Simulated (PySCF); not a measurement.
**C4H5FSe: density, localisation and related maps**

Input file:

```
{"job": {"kind": "uv", "xc": "wB97X-D", "basis": "def2-SVPD", "dynamic": true, "nstates": 6, "ntriplets": 0}, "charge": 0, "multiplicity": 1}
F      2.329244     0.731029    -0.949203
C      1.473005    -0.119250    -0.387233
C      1.820728    -1.034820     0.519033
Se     0.363633    -2.114849     1.073953
C     -0.795823    -0.788491     0.179939
C      0.057193    -0.090760    -0.873677
H      2.830863    -1.193866     0.895792
H     -1.131493    -0.081452     0.952061
H     -1.670047    -1.302575    -0.238932
H      0.002624    -0.612826    -1.847622
H     -0.278949     0.944304    -1.045330
```

Run with:

```sh
OMP_NUM_THREADS=1 python probes_run.py task.json out
```

Geometry: PBE0-D3(BJ)/def2-SVP.

Level of theory: wB97X-D/def2-SVPD, SCF density, gas phase in PySCF 2.14.0.

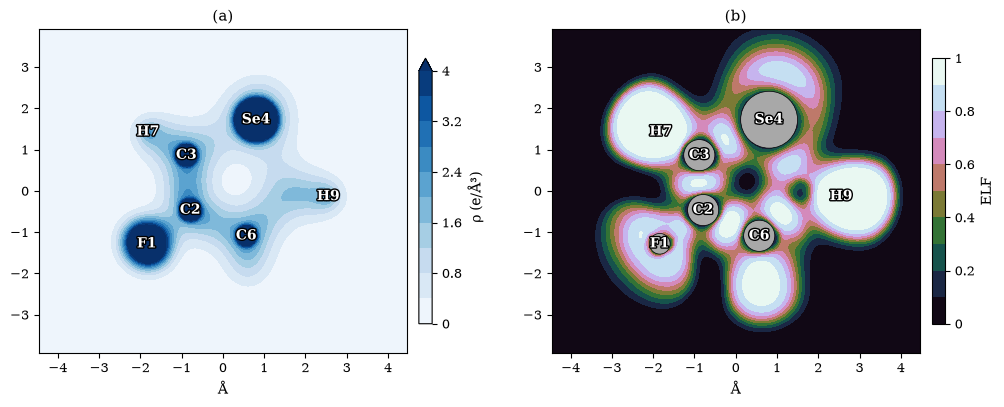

Figure 1. (a) total electron density; (b) ELF on the plane of atoms Se4, C3 and H7. Grey discs cover the atomic cores in the ELF map.

Read the bonding off the picture.

Answer. The plane passes through F, C, Se and H nuclei. C–F (1.33 Å): ρ at the midpoint is about 2.4 e/Å³; the ELF peaks at about 0.85 between the atoms (a shared but strongly polarised pair). C–C (1.33 Å): ρ is about 2.3 e/Å³ halfway; the ELF peaks at about 0.90 between the atoms (a short, multiple covalent bond). C–Se (1.90 Å): ρ is about 1.1 e/Å³ halfway; the ELF peaks at about 0.90 between the atoms; a covalent bond. C–H (1.09 Å): ρ is about 1.9 e/Å³ halfway; the ELF climbs to about 1 towards the hydrogen, as it does in any bond to H (a covalent bond by its length). C–C (1.50 Å): the density is about 1.8 e/Å³ at the midpoint; the ELF peaks at about 0.95 between the atoms: a covalent bond. The ELF also peaks beside F1 and Se4, away from the bonds: lone-pair regions.

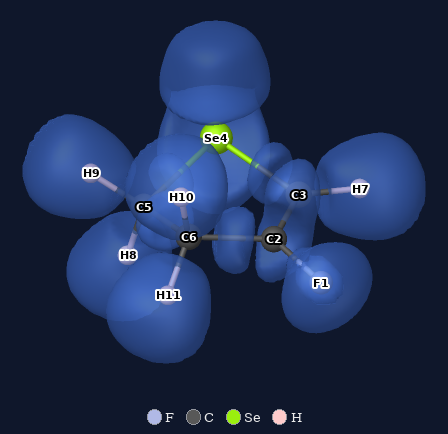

Figure 2. Isosurface of the ELF at 0.75 (blue), seen at an oblique angle. Only the valence region is drawn (cores and ρ < 0.01 e/Å³ removed).

Where are the electrons localised?

Answer. The ELF exceeds this value in three regions between bonded C–C atoms (shared pairs), two regions between bonded C–Se atoms (shared pairs), five regions around hydrogen nuclei, one region on F in which the atom's valence shell and bonds are merged and one region wrapped around Se (its valence shell).

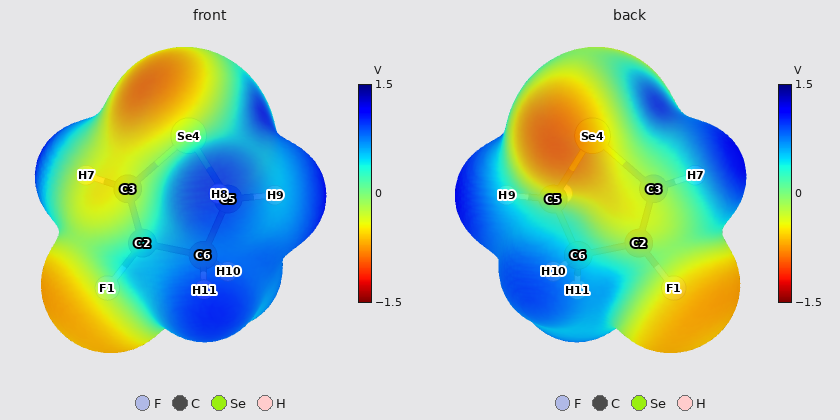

Figure 3. The electrostatic potential painted on the density surface at 0.002 e/bohr³, seen from the front and from behind; red is negative and blue positive.

Where is the surface potential most negative and most positive?

Answer. The most negative region (about −0.9 V, or −21 kcal/mol for a unit charge) lies over Se4, the most positive (about +1.1 V, or +25 kcal/mol for a unit charge) over H7 and H9.

How polar is the molecule by this calculation?

Answer. Its dipole moment is 1.54 D.

Time and hardware: the TDDFT wB97X-D/def2-SVPD run behind this (11 atoms in its input) needed 29 s on one thread of Intel Xeon Platinum 8488C, with a peak memory of 0.81 GiB. The host was shared with other jobs, which can slow a run.
